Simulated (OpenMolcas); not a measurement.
# A workflow on CH5Al (AlH2Me)

Wanted: a series of 11 runs (UHF/ANO-XS-VDZP, CASSCF(4,4)/ANO-XS-VDZP, CASPT2[IPEA 0.15](4,4)/ANO-XS-VDZP, NEVPT2(4,4)/ANO-XS-VDZP, NEVPT2(3,4)/ANO-XS-VDZP, CASPT2[IPEA 0](4,4)/ANO-XS-VDZP, MC-PDFT[ftPBE](4,4)/ANO-XS-VDZP) of CH5Al. 

Program for the calculation: OpenMolcas 26.06.

## 1. The structure to begin with

CH5Al has 7 atoms, charge 0, and is taken as a singlet. SMILES: `[H][Al]([H])[CH3]`. Geometry: a GFN2-xTB relaxation, a rough one for these elements and not checked as a minimum.

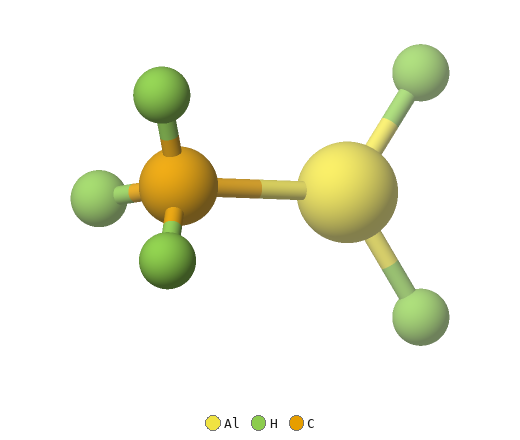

The structure, seen from a chosen angle (aluminium yellow, hydrogen green, carbon amber).

## 2. The energy at UHF/ANO-XS-VDZP (DKH2, RICD fitting, scramble 0.25) (run 1)

Contents of coord.xyz:

```xyz
7

Al     0.532240     0.925980    -0.002840
H      2.079610     1.030730     0.039470
H     -0.157080     2.315610    -0.032820
C     -0.456800    -0.794540    -0.002750
H     -0.578610    -1.223840    -1.005100
H     -1.469240    -0.690290     0.408830
H      0.049890    -1.563640     0.595200
```

Contents of step1.input:

```
>>> EXPORT MOLCAS_PRINT=2

&GATEWAY
 COORD=coord.xyz
 BASIS=ANO-XS-VDZP
 GROUP=NoSym
 RICD

&SEWARD
 RELATIVISTIC=R02E00

&SCF
 UHF
 SCRAMBLE=0.25
 PRORBITALS=0
```

Launch:

```
export MOLCAS_MEM=1860
pymolcas step1.input > step1.log
```

The log of the run:

```text
--- Start Module: gateway ---
[...]
--- Stop Module: gateway /rc=_RC_ALL_IS_WELL_ ---
--- Start Module: seward ---
[...]
      Basis functions           57
--- Stop Module: seward /rc=_RC_ALL_IS_WELL_ ---
--- Start Module: scf ---
[...]
       Convergence after  13 Iterations
[...]
::    Total SCF energy                               -283.1133772187
[...]
      Total spin, S                                     0.0000000000
[...]
      Total electronic charge=   24.000000
      Total            charge=   -0.000000
[...]
      Dipole Moment (debye):
      Origin of the operator (angstrom)=    0.2000    0.3480   -0.0024
                   X= -4.2640E-01               Y= -7.4707E-01               Z= -1.8449E-02           Total=  8.6039E-01
      Quadrupole Moment (debye*angstrom):
[...]
--- Stop Module: scf /rc=_RC_ALL_IS_WELL_ ---
[...]
```

Run time: 2.7 s. Hardware: 1 thread of Arm Neoverse V1, shared host.

## 3. The excited states at CASSCF(4,4)/ANO-XS-VDZP (DKH2, RICD fitting, 4 states averaged) (run 2)

coord.xyz is that of step 2.

Contents of step2.inp:

```
&GATEWAY
  COORD
  coord.xyz
  BASIS
  ANO-XS-VDZP
  GROUP
  NoSym
  RICD

&SEWARD
  RELATIVISTIC
  R02E00

&RASSCF
  FILEORB
  $CurrDir/step1.UnaOrb
  SPIN
  1
  NACTEL
  4 0 0
  INACTIVE
  10
  RAS2
  4
  CIROOT
  4 4 1
  ORBLISTING
  Nothing
  ORBAPPEAR
  Compact
```

Launch:

```
export MOLCAS_MEM=1860
pymolcas step2.inp > step2.log
```

The log of the run:

```text
--- Start Module: gateway ---
[...]
--- Stop Module: gateway /rc=_RC_ALL_IS_WELL_ ---
--- Start Module: seward ---
[...]
      Basis functions           57
--- Stop Module: seward /rc=_RC_ALL_IS_WELL_ ---
--- Start Module: rasscf ---
[...]
      Number of active orbitals                  4
[...]
      Spin quantum number                      0.0
[...]
      Active orbitals                            4
[...]
      Number of CSFs                            20
[...]
      Number of root(s) required                 4
[...]
      Convergence after 33 iterations
[...]
      printout of CI-coefficients larger than  0.05 for root  1
      energy=    -283.109408
      conf/sym  1111     Coeff  Weight
             1  2200   0.99604 0.99210
             3  2u0d   0.08047 0.00648
[...]
      Natural orbitals and occupation numbers for root  1
      sym 1:   1.999401   1.997328   0.000551   0.002720
      Natural orbitals and occupation numbers for root  2
      sym 1:   1.997751   0.999153   1.001516   0.001580
      Natural orbitals and occupation numbers for root  3
      sym 1:   1.000063   1.996342   0.999939   0.003656
      Natural orbitals and occupation numbers for root  4
      sym 1:   1.997363   1.206658   0.001078   0.794902
      ************************************************************************************************************************
      *                                                    Final results                                                     *
[...]
::    RASSCF root number  1 Total energy:   -283.10940830
::    RASSCF root number  2 Total energy:   -282.89229394
::    RASSCF root number  3 Total energy:   -282.87494517
::    RASSCF root number  4 Total energy:   -282.78319747
[...]
      Total electronic charge=   24.000000
      Total            charge=   -0.000000
[...]
      Dipole Moment (debye):
      Origin of the operator (angstrom)=    0.2000    0.3480   -0.0024
                   X= -7.1558E-01               Y= -1.2202E+00               Z=  1.8115E-01           Total=  1.4261E+00
      Quadrupole Moment (debye*angstrom):
[...]
--- Stop Module: rasscf /rc=_RC_ALL_IS_WELL_ ---
[...]
```

Wall time 6 s (1 thread of Arm Neoverse V1, shared host).

The roots found:

| excited state | energy (eV) |
| --- | --- |
| 1 | 5.908 |
| 2 | 6.380 |
| 3 | 8.877 |

Runs 3 to 5 aren't shown in full; the table further down has their settings and results.

## 4. The excited states at CASPT2[IPEA 0](4,4)/ANO-XS-VDZP (DKH2, RICD fitting, ipea shift 0 Eh, pt2 variant SS, 5 states averaged, sigma1 shift 0.2) (run 6)

coord.xyz is that of step 3.

Contents of step6.inp:

```
>>> EXPORT MOLCAS_PRINT=2

&GATEWAY
 COORD = coord.xyz
 BASIS = ANO-XS-VDZP
 GROUP = NoSym
 RICD

&SEWARD
 RELATIVISTIC = R02E00

&RASSCF
 FILEORB = $CurrDir/step2.RasOrb
 SPIN = 1
 NACTEL = 4 0 0
 INACTIVE = 10
 RAS2 = 4
 CIROOT = 5 5 1
 ORBLISTING = Nothing
 ORBAPPEAR = Compact

&CASPT2
 MULTISTATE = all
 NOMULTISTATE
 IPEA = 0
 SIG1 = 0.2
```

Launch:

```
export MOLCAS_MEM=1860
pymolcas step6.inp > step6.log
```

The log of the run:

```text
--- Start Module: gateway ---
[...]
--- Stop Module: gateway /rc=_RC_ALL_IS_WELL_ ---
[...]
      Basis functions           57
[...]
--- Start Module: rasscf ---
[...]
      Number of active orbitals                  4
[...]
      Spin quantum number                      0.0
[...]
      Active orbitals                            4
[...]
      Number of CSFs                            20
[...]
      Number of root(s) required                 5
[...]
      Convergence after 14 iterations
[...]
      printout of CI-coefficients larger than  0.05 for root  1
      energy=    -283.111569
      conf/sym  1111     Coeff  Weight
             1  2200   0.99833 0.99667
[...]
      Natural orbitals and occupation numbers for root  1
      sym 1:   1.999358   1.996297   0.000499   0.003846
      Natural orbitals and occupation numbers for root  2
      sym 1:   1.996939   1.001781   0.999078   0.002202
      Natural orbitals and occupation numbers for root  3
      sym 1:   1.000068   1.994626   0.999945   0.005361
      Natural orbitals and occupation numbers for root  4
      sym 1:   1.996079   0.759662   0.000976   1.243283
      Natural orbitals and occupation numbers for root  5
      sym 1:   1.000320   1.980847   0.032814   0.986019
      ************************************************************************************************************************
      *                                                    Final results                                                     *
[...]
::    RASSCF root number  1 Total energy:   -283.11156925
::    RASSCF root number  2 Total energy:   -282.88884079
[...]
      Total electronic charge=   24.000000
      Total            charge=   -0.000000
[...]
      Dipole Moment (debye):
      Origin of the operator (angstrom)=    0.2000    0.3480   -0.0024
                   X=  1.9277E+00               Y=  3.3873E+00               Z=  1.0817E-01           Total=  3.8989E+00
      Quadrupole Moment (debye*angstrom):
[...]
--- Stop Module: rasscf /rc=_RC_ALL_IS_WELL_ ---
[...]
--- Start Module: caspt2 ---
[...]
::    CASPT2 Root  2     Total energy:   -283.12909048
::    CASPT2 Root  3     Total energy:   -283.13605432
::    CASPT2 Root  4     Total energy:   -283.02654354
::    CASPT2 Root  5     Total energy:   -283.02249007
[...]
--- Stop Module: caspt2 /rc=_RC_ALL_IS_WELL_ ---
[...]
```

Wall time 6 s (1 thread of Arm Neoverse V1, shared host).

The roots found:

| excited state | energy (eV) |
| --- | --- |
| 1 | 5.629 |
| 2 | 5.440 |
| 3 | 8.420 |
| 4 | 8.530 |

Runs 7 to 10 aren't shown in full; the table further down has their settings and results.

## 5. A structure relaxation at CASSCF(4,4)/ANO-XS-VDZP (DKH2, RICD fitting) (run 11)

coord.xyz is that of step 4.

Contents of step11.inp:

```
* CH5Al CASSCF
&GATEWAY
Coord=coord.xyz
Basis=ANO-XS-VDZP
Group=NoSym
RICD
>>> COPY $CurrDir/step2.RasOrb $Project.RasOrb
>>> EXPORT MOLCAS_MAXITER=40
>>> Do While
&SEWARD
Relativistic=R02E00
&RASSCF
FileOrb=$Project.RasOrb
Spin=1
Nactel=4 0 0
Inactive=10
Ras2=4
OrbListing=Nothing
OrbAppear=Compact
&SLAPAF
>>> EndDo
```

Launch:

```
export MOLCAS_MEM=1860
pymolcas step11.inp > step11.log
```

The log of the run:

```text
[...]
      Basis functions           57
[...]
      Number of active orbitals                  4
[...]
      Spin quantum number                      0.0
[...]
      Active orbitals                            4
[...]
      Number of CSFs                            20
[...]
      Number of root(s) required                 1
[...]
      Convergence after 28 iterations
[...]
      printout of CI-coefficients larger than  0.05 for root  1
      energy=    -283.139546
      conf/sym  1111     Coeff  Weight
             1  2200  -0.99039 0.98087
             8  2002   0.07037 0.00495
            10  udud   0.09109 0.00830
            14  0202   0.05605 0.00314
      Natural orbitals and occupation numbers for root  1
      sym 1:   1.983490   1.978078   0.013762   0.024669
      ************************************************************************************************************************
      *                                                    Final results                                                     *
[...]
::    RASSCF root number  1 Total energy:   -283.13954574
[...]
 Geometry is converged in  13 iterations to a Minimum Structure
*****************************************************************************************************************
*****************************************************************************************************************
++ Geometry section
********************************************************************************
  Geometrical information of the final structure
********************************************************************************
  NOTE: on convergence the final predicted structure will be printed here.
  This is not identical to the structure printed in the head of the output.
 *********************************************************
[...]
      Convergence after  4 iterations
[...]
      Natural orbitals and occupation numbers for root  1
      sym 1:   1.982140   1.975731   0.015108   0.027021
      ************************************************************************************************************************
      *                                                    Final results                                                     *
[...]
::    RASSCF root number  1 Total energy:   -283.14209394
[...]
      Total electronic charge=   24.000000
      Total            charge=   -0.000000
[...]
      Dipole Moment (debye):
      Origin of the operator (angstrom)=    0.2009    0.3529    0.0085
                   X= -4.3218E-01               Y= -5.5717E-01               Z=  1.6087E-02           Total=  7.0532E-01
      Quadrupole Moment (debye*angstrom):
[...]
```

Wall time 32 s (1 thread of Arm Neoverse V1, shared host).

Step by step:

| step | energy from the first frame kept (eV) | largest force (eV/Å) |
| --- | --- | --- |
| 0 | 0.0000 | 0.9375 |
| 1 | -0.0381 | 0.3983 |
| 2 | -0.0657 | 0.3509 |
| 3 | -0.0646 | 0.2604 |
| 4 | -0.0653 | 0.1874 |
| 5 | -0.0690 | 0.1011 |
| 6 | -0.0693 | 0.0432 |
| 7 | -0.0693 | 0.0285 |
| 8 | -0.0693 | 0.0052 |
| 9 | -0.0693 | 0.0070 |
| 10 | -0.0693 | 0.0054 |
| 11 | -0.0693 | 0.0083 |
| 12 | -0.0693 | 0.0037 |

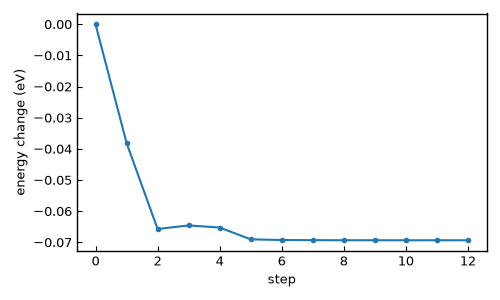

Energy along the run.

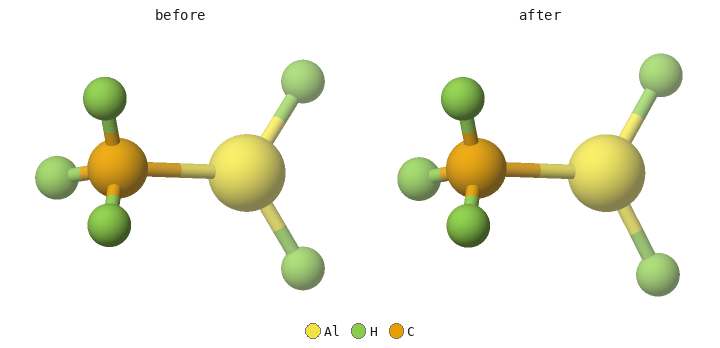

Before and after, at one scale.

After the run. Bond lengths: Al1–C4 2.006 Å, Al1–H2 1.592 Å, Al1–H3 1.616 Å, C4–H5 1.092 Å, C4–H6 1.088 Å, C4–H7 1.089 Å. Angles: Al1–C4–H5 109.6°, Al1–C4–H6 112.3°, Al1–C4–H7 111.8°, H2–Al1–C4 120.4°, H3–Al1–C4 121.4°, H5–C4–H6 107.3°, H5–C4–H7 107.0°, H6–C4–H7 108.7°, H2–Al1–H3 118.2°.

## 6. Overview of the runs

| run | level | task | scramble | active rule | partner | energy (Eh) | dipole moment (D) of the reference | wall time |
| --- | --- | --- | --- | --- | --- | --- | --- | --- |
| 1 | UHF/ANO-XS-VDZP (DKH2, RICD fitting, scramble 0.25) | energy | 0.25 | – | base | -283.113377 | 0.86 | 2.7 s |
| 2 | CASSCF(4,4)/ANO-XS-VDZP (DKH2, RICD fitting, 4 states averaged) | excited | – | frontier window | base | -283.109408 | 1.03 | 6 s |
| 3 | CASPT2[IPEA 0.15](4,4)/ANO-XS-VDZP (DKH2, RICD fitting, ipea shift 0.15 Eh, pt2 variant SS, real shift 0.2 Eh, 4 states averaged) | spin-orbit | – | frontier window | base | -283.334224 | – | 9 s |
| 4 | NEVPT2(4,4)/ANO-XS-VDZP (DKH2, RICD fitting, pt2 variant QD-PC-NEVPT2, 4 states averaged) | excited | – | frontier window | base | -283.337218 | 1.03 | 4.2 s |
| 5 | NEVPT2(3,4)/ANO-XS-VDZP (DKH2, RICD fitting, pt2 variant QD-SC-NEVPT2, 4 states averaged) | excited | – | frontier window | cation | -282.951247 | – | 5.7 s |
| 6 | CASPT2[IPEA 0](4,4)/ANO-XS-VDZP (DKH2, RICD fitting, ipea shift 0 Eh, pt2 variant SS, 5 states averaged, sigma1 shift 0.2) | excited | – | frontier window | base | -283.335956 | 1.25 | 6 s |
| 7 | CASPT2[IPEA 0](4,4)/ANO-XS-VDZP (DKH2, RICD fitting, ipea shift 0 Eh, pt2 variant XMS, real shift 0.2 Eh, 4 states averaged) | excited | – | frontier window | base | -283.341753 | 1.03 | 5.1 s |
| 8 | MC-PDFT[ftPBE](4,4)/ANO-XS-VDZP (DKH2, RICD fitting, hybrid share 0.25, 4 states averaged) | excited | – | frontier window | base | -283.641905 | – | 5.7 s |
| 9 | CASPT2[IPEA 0](4,4)/ANO-XS-VDZP (DKH2, RICD fitting, ipea shift 0 Eh, pt2 variant XDW, 4 states averaged, sigma2 shift 0.3) | excited | – | frontier window | base | -283.335604 | 1.03 | 4.8 s |
| 10 | CASSCF(4,4)/ANO-XS-VDZP (DKH2, RICD fitting, root 2, 4 states averaged) | gradient | – | frontier window | base | -282.892293 | – | 4.8 s |
| 11 | CASSCF(4,4)/ANO-XS-VDZP (DKH2, RICD fitting) | optimise | – | frontier window | base | -283.142094 | 0.71 | 32 s |

## 7. Summary of results

| quantity | value |
| --- | --- |
| run 11, CASSCF(4,4)/ANO-XS-VDZP: total energy at the end | -283.14209 Eh |
| run 11, CASSCF(4,4)/ANO-XS-VDZP: dipole moment (CASSCF density) | 0.71 D |

All runs together took 87 s, the longest 32 s.
